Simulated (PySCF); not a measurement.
Geometry relaxation, with input and output: Si₃NH₈ClO

- system: Si₃NH₈ClO, SMILES O[Si]([SiH3])(Cl)N[SiH3]
- method: PBE0-D3(BJ)/def2-SVP geometry optimisation, gas phase (PySCF 2.14.0)

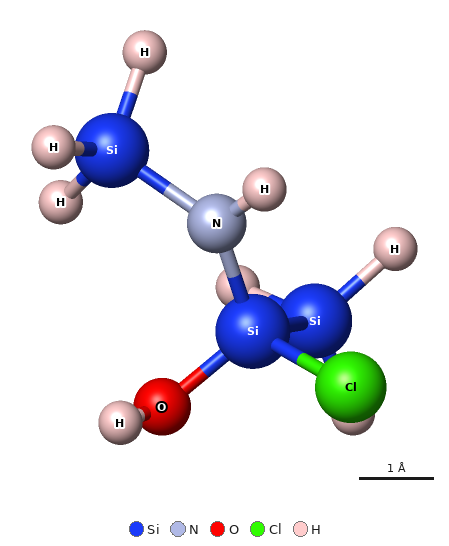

**Figure 1.** The starting structure (ball-and-stick view, seen at a tilt).

### Results in brief

- outcome: converged
- total energy: −1462.435243 hartree
- dipole moment: 1.91 D
- point group: C1
- hardware: 1 CPU thread, shared host
- wall time: 2.2 min
- peak memory: 0.73 GiB

### The input
```
{"job": {"xc": "PBE0", "basis": "def2-SVP", "d3": "d3bj", "grid": 2, "kind": "geom", "shake": 0.01}, "charge": 0, "multiplicity": 1}
Si    -0.397991     0.079552    -0.943105
Si    -2.262080     0.415547     0.393548
N      1.098462     0.527728    -0.270491
Si     2.059573    -0.259336     0.980893
O     -0.457529    -1.496173    -1.258154
Cl    -0.425953     1.121713    -2.727082
H     -2.342463     1.802021     0.879441
H     -2.179981    -0.432691     1.577955
H     -3.522189     0.136326    -0.269826
H      1.473730     1.430967    -0.518243
H      1.225680    -1.420104     1.402065
H      2.228885     0.682394     2.095624
H      3.292154    -0.666033     0.419008
H      0.203225    -1.936518    -1.747223
```

The first line tells a small driver script what to run in PySCF; the rest is the geometry in Å.

Command:
```bash
OMP_NUM_THREADS=1 python <driver script> task.json out
```

### Output
```
step   0  E = -1462.42469000  max force = 0.042341
step   1  E = -1462.43438982  max force = 0.006463
step   2  E = -1462.43491163  max force = 0.002149
step   3  E = -1462.43502197  max force = 0.000862
step   4  E = -1462.43506288  max force = 0.000932
step   5  E = -1462.43512570  max force = 0.001250
step   6  E = -1462.43517364  max force = 0.001400
step   7  E = -1462.43521385  max force = 0.001192
step   8  E = -1462.43523423  max force = 0.000498
step   9  E = -1462.43524311  max force = 0.000441
optimisation converged
```

### Trajectory as extended XYZ (Å, eV, eV/Å), 10 frames, from step=0 to step=9
```
14
Properties=species:S:1:pos:R:3:forces:R:3 step=0 energy=-39794.60277
Si   -0.3980    0.0795   -0.9431   -0.1391   0.9978  -0.0228
Si   -2.2621    0.4155    0.3936    0.3136   0.3830  -0.1267
N     1.0985    0.5277   -0.2705    0.8161  -0.1315   0.8483
Si    2.0596   -0.2593    0.9809   -2.1772   0.3808  -0.1863
O    -0.4575   -1.4962   -1.2582   -1.3242  -0.8917   0.7486
Cl   -0.4259    1.1217   -2.7271   -0.2498   0.3531  -0.2976
H    -2.3425    1.8020    0.8794    0.0860   0.5009   0.1020
H    -2.1800   -0.4327    1.5780    0.1560  -0.4934   0.5505
H    -3.5222    0.1363   -0.2698   -0.6823  -0.2388  -0.5041
H     1.4737    1.4310   -0.5182   -0.0420   0.3643  -0.3208
H     1.2257   -1.4201    1.4021    0.1626  -0.1339   0.1323
H     2.2289    0.6824    2.0956    0.2651   0.1858   0.4309
H     3.2921   -0.6660    0.4190    1.5697  -0.5375  -0.4204
H     0.2032   -1.9365   -1.7472    1.2457  -0.7390  -0.9338
14
Properties=species:S:1:pos:R:3:forces:R:3 step=1 energy=-39794.86671
Si   -0.3690    0.1406   -1.2918   -0.3323   0.1516  -0.0803
Si   -2.2736    0.5622   -0.0038    0.1220  -0.0908  -0.0142
N     1.1105    0.6005   -0.5365    0.1716   0.0677  -0.0711
Si    1.9964   -0.2290    0.7180   -0.0319   0.1243   0.2066
O    -0.3979   -1.4788   -1.6237    0.0084  -0.0498  -0.0604
Cl   -0.5049    1.3043   -3.0319    0.1033  -0.1354   0.1684
H    -2.3027    1.9977    0.4195    0.0288  -0.0354  -0.0364
H    -2.1764   -0.2983    1.2166   -0.0612   0.0278   0.0374
H    -3.5292    0.2411   -0.7438   -0.0105  -0.0048  -0.0062
H     1.5046    1.4815   -0.8619   -0.0240  -0.0331   0.0196
H     1.1964   -1.4083    1.1547   -0.0653   0.0429  -0.0105
H     2.2688    0.6802    1.8776   -0.0998  -0.0333  -0.0222
H     3.3228   -0.7042    0.2576    0.2058  -0.1099  -0.1611
H     0.3109   -1.8581   -2.1562   -0.0148   0.0780   0.0305
14
Properties=species:S:1:pos:R:3:forces:R:3 step=2 energy=-39794.88091
Si   -0.3697    0.1441   -1.2812   -0.0957   0.1105  -0.0441
Si   -2.2721    0.5499    0.0027    0.0334  -0.0709   0.0223
N     1.1192    0.6116   -0.5402    0.0706   0.0096  -0.0331
Si    1.9943   -0.2280    0.7152    0.0448   0.0338   0.0462
O    -0.3865   -1.4737   -1.6192   -0.0314  -0.0613  -0.0221
Cl   -0.4891    1.2958   -3.0206    0.0299  -0.0433   0.0647
H    -2.2993    1.9889    0.4052    0.0123   0.0127  -0.0149
H    -2.1949   -0.2909    1.2390   -0.0284   0.0224   0.0042
H    -3.5245    0.2244   -0.7421    0.0025  -0.0047  -0.0071
H     1.5151    1.4893   -0.8689   -0.0228  -0.0113  -0.0049
H     1.1540   -1.3824    1.1420   -0.0181   0.0061   0.0121
H     2.2630    0.6740    1.8773   -0.0238  -0.0158   0.0056
H     3.3163   -0.7376    0.2372    0.0062  -0.0219  -0.0262
H     0.3309   -1.8339   -2.1518    0.0204   0.0342  -0.0028
14
Properties=species:S:1:pos:R:3:forces:R:3 step=3 energy=-39794.88391
Si   -0.3719    0.1453   -1.2771    0.0328   0.0281   0.0137
Si   -2.2739    0.5396    0.0060   -0.0097  -0.0151   0.0221
N     1.1240    0.6079   -0.5417    0.0256  -0.0171   0.0085
Si    1.9979   -0.2262    0.7203   -0.0058  -0.0064  -0.0277
O    -0.3863   -1.4702   -1.6306   -0.0310  -0.0443  -0.0112
Cl   -0.4795    1.3015   -3.0083   -0.0083   0.0148   0.0010
H    -2.2965    1.9824    0.3963   -0.0003   0.0090  -0.0072
H    -2.2166   -0.2902    1.2498   -0.0035   0.0091  -0.0024
H    -3.5215    0.2160   -0.7482    0.0049  -0.0040  -0.0058
H     1.5204    1.4817   -0.8781   -0.0041   0.0102  -0.0146
H     1.1375   -1.3606    1.1627    0.0028  -0.0037   0.0114
H     2.2760    0.6805    1.8751    0.0068   0.0015   0.0039
H     3.3089   -0.7641    0.2338   -0.0318   0.0077   0.0160
H     0.3382   -1.8123   -2.1656    0.0215   0.0101  -0.0077
14
Properties=species:S:1:pos:R:3:forces:R:3 step=4 energy=-39794.88503
Si   -0.3688    0.1468   -1.2773    0.0479  -0.0042   0.0246
Si   -2.2698    0.5327    0.0099   -0.0156   0.0093   0.0090
N     1.1306    0.6078   -0.5466   -0.0044  -0.0205   0.0084
Si    1.9906   -0.2264    0.7243   -0.0095  -0.0039  -0.0173
O    -0.3815   -1.4674   -1.6421   -0.0144  -0.0161  -0.0111
Cl   -0.4804    1.3111   -3.0011   -0.0175   0.0290  -0.0179
H    -2.2939    1.9780    0.3921   -0.0047   0.0022  -0.0039
H    -2.2175   -0.2906    1.2576    0.0054   0.0019  -0.0009
H    -3.5142    0.2054   -0.7480    0.0037  -0.0040  -0.0030
H     1.5308    1.4776   -0.8891    0.0000  -0.0023  -0.0055
H     1.1120   -1.3420    1.1800    0.0037  -0.0009   0.0025
H     2.2802    0.6866    1.8713    0.0133   0.0048   0.0008
H     3.2917   -0.7909    0.2435   -0.0198   0.0054   0.0182
H     0.3469   -1.7973   -2.1799    0.0118  -0.0008  -0.0041
14
Properties=species:S:1:pos:R:3:forces:R:3 step=5 energy=-39794.88674
Si   -0.3624    0.1492   -1.2813    0.0410  -0.0643   0.0361
Si   -2.2620    0.5191    0.0142   -0.0123   0.0333  -0.0156
N     1.1431    0.5976   -0.5547   -0.0373  -0.0054  -0.0011
Si    1.9774   -0.2258    0.7394   -0.0237  -0.0018   0.0106
O    -0.3775   -1.4600   -1.6773    0.0165   0.0416  -0.0143
Cl   -0.4833    1.3427   -2.9839   -0.0161   0.0326  -0.0253
H    -2.2904    1.9670    0.3880   -0.0090  -0.0060   0.0018
H    -2.2161   -0.2982    1.2651    0.0142  -0.0071   0.0023
H    -3.5004    0.1870   -0.7515    0.0007  -0.0041   0.0027
H     1.5549    1.4562   -0.9118    0.0143  -0.0051   0.0028
H     1.0624   -1.2957    1.2328    0.0002  -0.0023  -0.0071
H     2.2983    0.7108    1.8589    0.0147   0.0078  -0.0090
H     3.2555   -0.8506    0.2772    0.0061  -0.0026   0.0090
H     0.3573   -1.7679   -2.2205   -0.0094  -0.0166   0.0073
14
Properties=species:S:1:pos:R:3:forces:R:3 step=6 energy=-39794.88804
Si   -0.3539    0.1524   -1.2876    0.0119  -0.0720   0.0160
Si   -2.2519    0.5079    0.0158   -0.0021   0.0289  -0.0223
N     1.1555    0.5888   -0.5627   -0.0465   0.0093  -0.0070
Si    1.9593   -0.2254    0.7557   -0.0125   0.0068   0.0306
O    -0.3724   -1.4505   -1.7125    0.0296   0.0703  -0.0130
Cl   -0.4856    1.3761   -2.9692   -0.0056   0.0187  -0.0167
H    -2.2890    1.9561    0.3877   -0.0076  -0.0086   0.0034
H    -2.2022   -0.3088    1.2667    0.0127  -0.0080   0.0028
H    -3.4864    0.1679   -0.7528   -0.0017  -0.0038   0.0054
H     1.5831    1.4342   -0.9324    0.0161  -0.0130   0.0099
H     1.0066   -1.2465    1.2811   -0.0019   0.0006  -0.0112
H     2.3138    0.7346    1.8451    0.0089   0.0046  -0.0103
H     3.2141   -0.9101    0.3183    0.0185  -0.0114  -0.0008
H     0.3659   -1.7454   -2.2586   -0.0199  -0.0223   0.0134
14
Properties=species:S:1:pos:R:3:forces:R:3 step=7 energy=-39794.88913
Si   -0.3457    0.1567   -1.2958   -0.0128  -0.0454  -0.0106
Si   -2.2430    0.4988    0.0127    0.0072   0.0077  -0.0139
N     1.1652    0.5786   -0.5671   -0.0314   0.0216  -0.0011
Si    1.9420   -0.2241    0.7743   -0.0009   0.0073   0.0248
O    -0.3705   -1.4385   -1.7480    0.0224   0.0613  -0.0092
Cl   -0.4818    1.4105   -2.9569    0.0080  -0.0025   0.0000
H    -2.2907    1.9449    0.3899   -0.0035  -0.0050   0.0023
H    -2.1845   -0.3227    1.2604    0.0055  -0.0040   0.0014
H    -3.4752    0.1512   -0.7559   -0.0027  -0.0023   0.0049
H     1.6115    1.4094   -0.9476    0.0133  -0.0105   0.0066
H     0.9549   -1.1960    1.3286   -0.0021   0.0007  -0.0059
H     2.3319    0.7583    1.8311   -0.0001   0.0010  -0.0065
H     3.1730   -0.9653    0.3618    0.0150  -0.0125  -0.0063
H     0.3697   -1.7305   -2.2932   -0.0178  -0.0176   0.0134
14
Properties=species:S:1:pos:R:3:forces:R:3 step=8 energy=-39794.88969
Si   -0.3410    0.1607   -1.3018   -0.0167  -0.0057  -0.0245
Si   -2.2386    0.4951    0.0075    0.0085  -0.0092  -0.0004
N     1.1685    0.5747   -0.5666   -0.0115   0.0210   0.0113
Si    1.9318   -0.2230    0.7859    0.0069   0.0014   0.0052
O    -0.3707   -1.4297   -1.7663    0.0052   0.0256  -0.0050
Cl   -0.4724    1.4286   -2.9537    0.0129  -0.0131   0.0087
H    -2.2940    1.9388    0.3918   -0.0005   0.0000   0.0001
H    -2.1715   -0.3318    1.2516   -0.0005   0.0004  -0.0003
H    -3.4709    0.1426   -0.7586   -0.0020  -0.0006   0.0021
H     1.6276    1.3964   -0.9514    0.0062  -0.0063  -0.0008
H     0.9274   -1.1695    1.3528   -0.0011   0.0010   0.0008
H     2.3411    0.7698    1.8252   -0.0045  -0.0009  -0.0002
H     3.1499   -0.9929    0.3852    0.0034  -0.0065  -0.0045
H     0.3696   -1.7285   -2.3070   -0.0066  -0.0072   0.0074
14
Properties=species:S:1:pos:R:3:forces:R:3 step=9 energy=-39794.88993
Si   -0.3382    0.1643   -1.3061   -0.0075   0.0191  -0.0227
Si   -2.2370    0.4938    0.0022    0.0047  -0.0122   0.0071
N     1.1686    0.5751   -0.5638   -0.0005   0.0141   0.0208
Si    1.9257   -0.2225    0.7927    0.0074  -0.0042  -0.0100
O    -0.3709   -1.4237   -1.7742   -0.0075  -0.0069  -0.0015
Cl   -0.4602    1.4360   -2.9555    0.0099  -0.0123   0.0082
H    -2.2974    1.9358    0.3913    0.0005   0.0023  -0.0014
H    -2.1646   -0.3364    1.2441   -0.0019   0.0022  -0.0014
H    -3.4698    0.1381   -0.7617   -0.0007   0.0004  -0.0005
H     1.6359    1.3913   -0.9503    0.0010  -0.0026  -0.0066
H     0.9133   -1.1573    1.3644   -0.0005   0.0007   0.0043
H     2.3444    0.7733    1.8251   -0.0040  -0.0012   0.0031
H     3.1371   -1.0059    0.3954   -0.0043  -0.0001  -0.0003
H     0.3699   -1.7304   -2.3092    0.0035   0.0007   0.0009
```

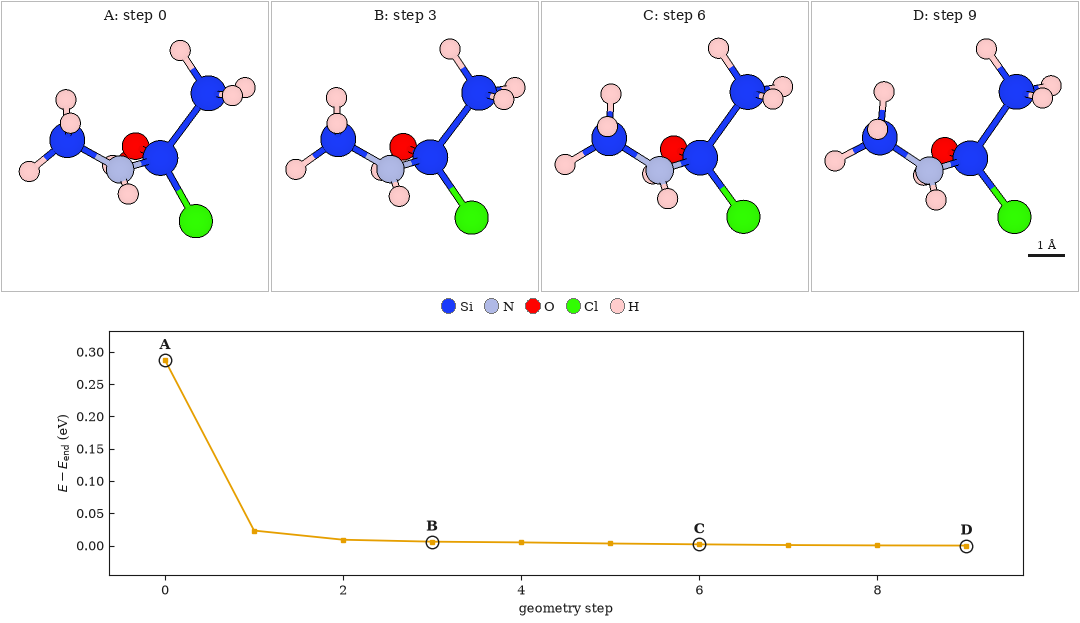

**Figure 2.** Frames of the relaxation (ball-and-stick view, seen at a tilt) above the curves, on which the letters mark them (steps are counted from 0).

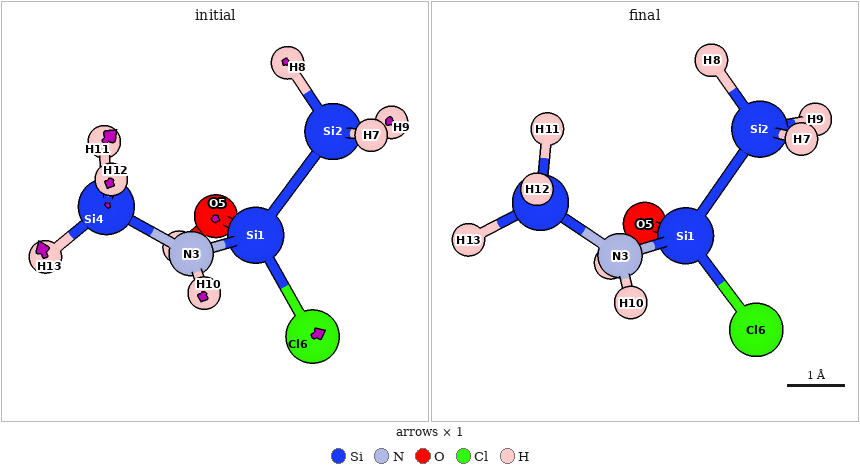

**Figure 3.** Before (left) and after (right) the relaxation, at one scale (ball-and-stick view, seen at a tilt). The pink arrows give the displacements, at true length. The energy falls by 0.287 eV in 9 geometry steps. The largest force component goes from 2.2 to 0.023 eV/Å. The atom that moves furthest after the best rigid fit is H11 (0.41 Å). Largest moves by element: H 0.41 Å, Cl 0.30 Å, O 0.16 Å, Si 0.11 Å, N 0.04 Å. Distances before and after: Si4–H13 1.414 → 1.496 Å, Si1–O5 1.608 → 1.656 Å, Si2–H9 1.451 → 1.493 Å, Si2–H8 1.459 → 1.496 Å. Among the angles that change: Si2–Si1–Cl6 114.4° → 108.1°, Si1–O5–H14 122.6° → 116.5°, Si4–N3–H10 111.8° → 117.6°. (Atoms are counted from 1 in the order of the input.)

Hardware used: one thread of Arm Neoverse V1. The machine was shared with other jobs.
